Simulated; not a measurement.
# Lu (bcc): the equilibrium volume

Aim: the volume at which the pressure of Lu (bcc) vanishes. Whether the element takes this structure at low temperature is a separate question.

This is Lu in the bcc structure; at room conditions it is hcp.

Program: an electronic-structure code. Level of theory: DFT PBE, scalar-relativistic, plane waves, PAW. These are calculated values, not measurements.

2 further runs of the same task are left out: 2 set aside as unsound or not needed.

## 1. The system as given

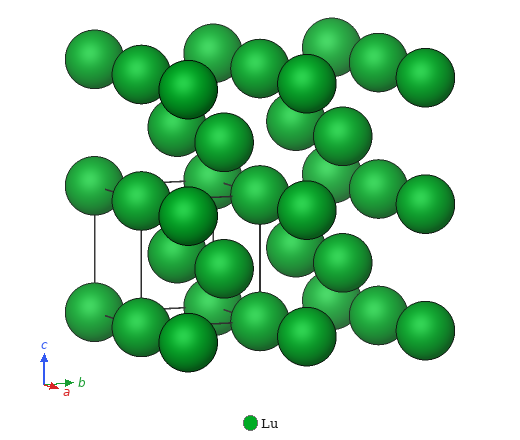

Start, viewed slightly off an axis; lutetium green. 2×2×2 cells are drawn. Atoms on the faces are drawn again on the opposite ones. The cell drawn here is the conventional one.

Coordinates:

```xyz
1
Lattice="-1.9504 1.9504 1.9504 1.9504 -1.9504 1.9504 1.9504 1.9504 -1.9504" Properties=species:S:1:pos:R:3 pbc="T T T"
Lu    0.0000    0.0000    0.0000
```

## 2. The first run

File input.yaml:

```yaml
crystal:
  lattice:
    - [-1.9504305427, 1.9504305427, 1.9504305427]
    - [1.9504305427, -1.9504305427, 1.9504305427]
    - [1.9504305427, 1.9504305427, -1.9504305427]
  atoms:
    - { symbol: Lu, position: [0.0, 0.0, 0.0] }
basis:
  ecutwfc: 420
  ecutrho_ratio: 4
kpoints:
  mp_grid: { grid: [12, 12, 12] }
hamiltonian:
  xc: pbe
scf:
  occupations: { method: gaussian, width: 0.05 }
output:
  forces: true
  stress: true
  eigenvalues: true
```

Launch:

```bash
> dft run input.yaml --threads 4 --pin off --max-ram 9216MiB --backend cpu --events-out ev --progress --plain --runs-dir out
```

Standard output, shortened:

```text
Warning: RAYON_NUM_THREADS=4 ignored (pool sized by the plan → 4); use --threads N
[...]
Pseudopotentials: kind: paw
Pseudopotential: Lu, paw, valence charge 25, recommended cutoff 420 eV (normal), Lu.paw
Functional definition: PBE
[...]
Crystal: 1 atoms, lattice volume = 29.679 Å³
Basis set: ecut = 420 eV, 603 PW (Γ), exchange–correlation on 48×48×48 points (8 copies of the dense FFT grid, shifted against one another)
Bands: 17, of which v1, the nominal top of the filled ones, is band 13 counted from 1 (12 counted from 0)
Symmetry: 48 space group operations
Space group: Im-3m (ITA 229), of the structure as read, at distance tolerance 3.1e-5 Å
k-points: 72 of 1728
[...]
SCF iter   1: F=—  HF=-14732.287687 eV  |F-HF|=—  |Δ(HF+E_count)|=         —  Δρ=1.62e-3  dr2=4.55e-4  ethr=1.77e-3  ⟨swp⟩=5.1  Hψ=6732  notcnv=0
[...]
SCF iter   8: F=-14732.284348 eV  HF=-14732.284348 eV  |F-HF|=7.43e-9  |Δ(HF+E_count)|=   1.86e-7  Δρ=1.25e-6  dr2=1.41e-10  ethr=2.91e-11  ⟨swp⟩=5.8  Hψ=5398  notcnv=0
[...]
SCF converged after 8 iterations
Free energy (F): -14732.284348 eV
[...]
E sigma→0 (E₀):  -14732.282612 eV
Entropy (-TS):   -0.003472 eV (-3.472 meV/atom)
Fermi energy:    13.584914 eV
[...]
--- Forces (eV/Å), atoms counted from 1 ---
  atom   1  Lu     0.00000000    -0.00000000     0.00000000
[...]
--- Stress (GPa, compression-positive) ---
       -0.252243       0.000000      -0.000000
       -0.000000      -0.252243       0.000000
       -0.000000       0.000000      -0.252243
  P = ⅓ Tr σ = -0.2522 GPa (-2.522 kbar)
--- Band table (eV; the first three rows and the last of 72) ---
  k-point 0: bands = ["-42.8321", "-13.2823", "-13.2823", "-13.2823", "7.4581", "8.3783", "8.3783", "8.3783", "8.4683", "8.4683", "8.4683", "8.4845", "15.6797", "15.6797", "15.6797", "17.8751", "17.8751"]
[...]
```

Wall time 0.75 s (4 threads of Arm Neoverse V2, shared host); peak memory 0.31 GiB.

Result: volume 29.679 Å³/atom, pressure -0.25 GPa, metallic.

## 3. Volume 29.560 Å³/atom

Edit input.yaml of step 2 so:

```diff
@@ -2,5 +2,5 @@
   lattice:
-    - [-1.9504305427, 1.9504305427, 1.9504305427]
-    - [1.9504305427, -1.9504305427, 1.9504305427]
-    - [1.9504305427, 1.9504305427, -1.9504305427]
+    - [-1.9478264935, 1.9478264935, 1.9478264935]
+    - [1.9478264935, -1.9478264935, 1.9478264935]
+    - [1.9478264935, 1.9478264935, -1.9478264935]
   atoms:
```

Launch:

```bash
> dft run input.yaml --threads 4 --pin off --max-ram 9216MiB --backend cpu --events-out ev --progress --plain --runs-dir out
```

Standard output, shortened:

```text
Warning: RAYON_NUM_THREADS=4 ignored (pool sized by the plan → 4); use --threads N
[...]
[... 3 set-up lines as earlier in the session ...]
[...]
Crystal: 1 atoms, lattice volume = 29.560 Å³
Basis set: ecut = 420 eV, 603 PW (Γ), exchange–correlation on 48×48×48 points (8 copies of the dense FFT grid, shifted against one another)
Bands: 17, of which v1, the nominal top of the filled ones, is band 13 counted from 1 (12 counted from 0)
[... 2 set-up lines as earlier in the session ...]
k-points: 72 of 1728
[...]
SCF iter   1: F=—  HF=-14732.287668 eV  |F-HF|=—  |Δ(HF+E_count)|=         —  Δρ=1.58e-3  dr2=4.32e-4  ethr=1.77e-3  ⟨swp⟩=5.2  Hψ=6773  notcnv=0
[...]
SCF iter   8: F=-14732.284476 eV  HF=-14732.284476 eV  |F-HF|=4.50e-9  |Δ(HF+E_count)|=   1.52e-7  Δρ=9.84e-7  dr2=1.10e-10  ethr=2.23e-11  ⟨swp⟩=5.8  Hψ=5392  notcnv=0
[...]
SCF converged after 8 iterations
Free energy (F): -14732.284476 eV
[...]
E sigma→0 (E₀):  -14732.282774 eV
Entropy (-TS):   -0.003404 eV (-3.404 meV/atom)
Fermi energy:    13.647493 eV
[...]
--- Forces (eV/Å), atoms counted from 1 ---
  atom   1  Lu     0.00000000    -0.00000000    -0.00000000
[...]
--- Stress (GPa, compression-positive) ---
       -0.095984       0.000000      -0.000000
        0.000000      -0.095984      -0.000000
       -0.000000      -0.000000      -0.095984
  P = ⅓ Tr σ = -0.0960 GPa (-0.960 kbar)
--- Band table (eV; the first three rows and the last of 72) ---
  k-point 0: bands = ["-42.7602", "-13.2084", "-13.2084", "-13.2084", "7.5090", "8.4488", "8.4488", "8.4488", "8.5398", "8.5398", "8.5398", "8.5563", "15.7462", "15.7462", "15.7462", "17.9503", "17.9503"]
[...]
```

It took 0.73 s on 4 threads of Arm Neoverse V2, shared host; peak memory 0.31 GiB.

Result: volume 29.560 Å³/atom, pressure -0.10 GPa, metallic.

## 4. Volume 29.489 Å³/atom

Edit input.yaml of step 3 so:

```diff
@@ -2,5 +2,5 @@
   lattice:
-    - [-1.9478264935, 1.9478264935, 1.9478264935]
-    - [1.9478264935, -1.9478264935, 1.9478264935]
-    - [1.9478264935, 1.9478264935, -1.9478264935]
+    - [-1.9462515853, 1.9462515853, 1.9462515853]
+    - [1.9462515853, -1.9462515853, 1.9462515853]
+    - [1.9462515853, 1.9462515853, -1.9462515853]
   atoms:
```

Launch:

```bash
> dft run input.yaml --threads 4 --pin off --max-ram 9216MiB --backend cpu --events-out ev --progress --plain --runs-dir out
```

Standard output, shortened:

```text
Warning: RAYON_NUM_THREADS=4 ignored (pool sized by the plan → 4); use --threads N
[...]
[... 3 set-up lines as earlier in the session ...]
[...]
Crystal: 1 atoms, lattice volume = 29.489 Å³
Basis set: ecut = 420 eV, 603 PW (Γ), exchange–correlation on 48×48×48 points (8 copies of the dense FFT grid, shifted against one another)
Bands: 17, of which v1, the nominal top of the filled ones, is band 13 counted from 1 (12 counted from 0)
[... 2 set-up lines as earlier in the session ...]
k-points: 72 of 1728
[...]
SCF iter   1: F=—  HF=-14732.287667 eV  |F-HF|=—  |Δ(HF+E_count)|=         —  Δρ=1.58e-3  dr2=4.22e-4  ethr=1.77e-3  ⟨swp⟩=5.2  Hψ=6821  notcnv=0
[...]
SCF iter   8: F=-14732.284495 eV  HF=-14732.284495 eV  |F-HF|=4.09e-9  |Δ(HF+E_count)|=   1.49e-7  Δρ=9.81e-7  dr2=1.12e-10  ethr=2.28e-11  ⟨swp⟩=5.7  Hψ=5394  notcnv=0
[...]
SCF converged after 8 iterations
Free energy (F): -14732.284495 eV
[...]
E sigma→0 (E₀):  -14732.282816 eV
Entropy (-TS):   -0.003358 eV (-3.358 meV/atom)
Fermi energy:    13.685475 eV
[...]
--- Forces (eV/Å), atoms counted from 1 ---
  atom   1  Lu     0.00000000    -0.00000000     0.00000000
[...]
--- Stress (GPa, compression-positive) ---
        0.000322      -0.000000       0.000000
       -0.000000       0.000322       0.000000
       -0.000000       0.000000       0.000322
  P = ⅓ Tr σ = 0.0003 GPa (0.003 kbar)
--- Band table (eV; the first three rows and the last of 72) ---
  k-point 0: bands = ["-42.7166", "-13.1635", "-13.1635", "-13.1635", "7.5399", "8.4916", "8.4916", "8.4916", "8.5832", "8.5832", "8.5832", "8.5999", "15.7865", "15.7865", "15.7865", "17.9959", "17.9959"]
[...]
```

Wall time 0.75 s (4 threads of Arm Neoverse V2, shared host); peak memory 0.31 GiB.

This gives: volume 29.489 Å³/atom, pressure 0.00 GPa, metallic.

## 5. The volume search in one table

| step | level | mesh | relaxed | volume (Å³/atom) | pressure (GPa) |
| --- | --- | --- | --- | --- | --- |
| 2 | PBE | 12×12×12 | nothing | 29.679 | -0.25 |
| 3 | PBE | 12×12×12 | nothing | 29.560 | -0.10 |
| 4 | PBE | 12×12×12 | nothing | 29.489 | 0.00 |

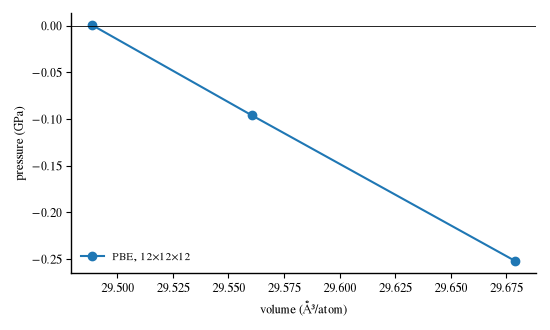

Pressure against volume, run by run.

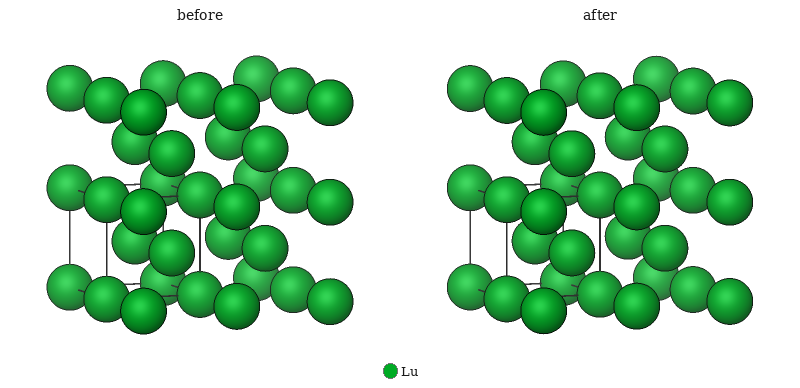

Before and after, drawn at the same scale. Drawn in the start's conventional cell.

How the cell compares, before and after:

| cell as typed | before | after | change |
| --- | --- | --- | --- |
| a (Å) | 3.378 | 3.371 | -0.2 % |
| b (Å) | 3.378 | 3.371 | -0.2 % |
| c (Å) | 3.378 | 3.371 | -0.2 % |
| volume (Å³/atom) | 29.679 | 29.489 | -0.6 % |
| shortest distance (Å) | 3.378 | 3.371 | -0.2 % |
| space group | Im-3m | Im-3m | same |

## 6. Outcome

| quantity | value |
| --- | --- |
| volume | 29.489 Å³/atom |
| pressure | 0.00 GPa |
| conventional cell | a = 3.893 Å, b = 3.893 Å, c = 3.893 Å, α = 90.00°, β = 90.00°, γ = 90.00° |
| gap on the mesh | none (metal) |

From the first run shown, the volume went from 29.68 to 29.49 Å³/atom (-0.6 %) in 3 runs, where the pressure is zero within 0.01 GPa. Spin–orbit coupling is left out, though the cell holds Lu; it splits the 4f levels.
